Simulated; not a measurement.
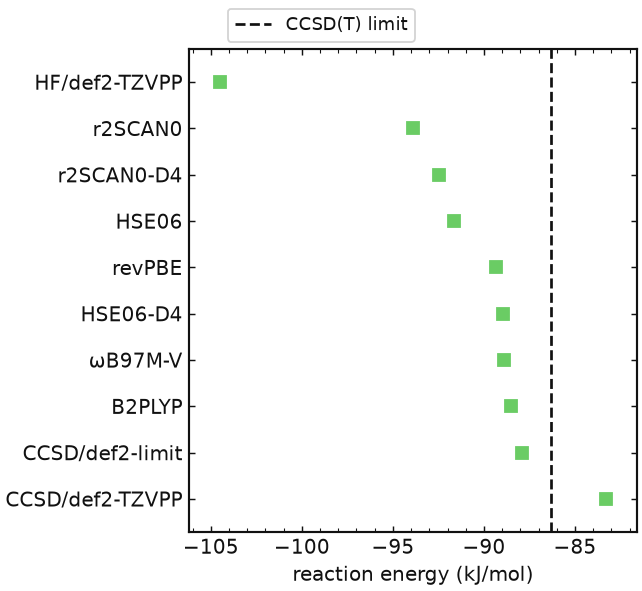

Electronic reaction energy of CH₅Cl₂HfNO (C[NH][Hf]([OH])([Cl])[Cl]) + HCl (Cl) → HfHOCl₃ ([OH][Hf]([Cl])([Cl])[Cl]) + CH₅N (CN) (SMILES in brackets) at several levels (functionals in def2-TZVPP unless a basis is named), isolated molecules at PBE0-D4 triple-zeta geometries, minima by their frequencies, no zero-point or thermal terms. The line is frozen-core CCSD(T) at the basis limit (MP2 extrapolated from triple and quadruple zeta, plus CCSD(T) less MP2 in a smaller set). B2PLYP holds a correlation term that converges slowly with the basis, so part of the distance to the limit is basis error. No dispersion term is added to r2SCAN0, HSE06, revPBE and B2PLYP. The distance of CCSD/def2-TZVPP to the limit includes basis error. Core potentials past Kr. The limit lies 4.6 kJ/mol from CCSD(T)/def2-TZVPP, so the line itself is uncertain by a part of that.

Question: What range do the values span, the line included?

Answer: From −104.5 kJ/mol (HF/def2-TZVPP) to −83.3 kJ/mol (CCSD/def2-TZVPP).

Question: Give the values.

Answer:
| level | kJ/mol | less CCSD(T) limit |
| --- | --- | --- |
| HF/def2-TZVPP | −104.5 | −18.2 |
| r2SCAN0 | −93.9 | −7.6 |
| r2SCAN0-D4 | −92.5 | −6.2 |
| HSE06 | −91.6 | −5.3 |
| revPBE | −89.3 | −3.0 |
| HSE06-D4 | −89.0 | −2.7 |
| ωB97M-V | −88.9 | −2.6 |
| B2PLYP | −88.5 | −2.2 |
| CCSD/def2-limit | −87.9 | −1.6 |
| CCSD/def2-TZVPP | −83.3 | 3.0 |
| CCSD(T) limit | −86.3 | 0.0 |

Note: outer-core shells are correlated without core-valence functions, which makes the correlated values less sure; spin-orbit coupling is left out, and with Hf it can shift these values; one conformer of each flexible molecule.
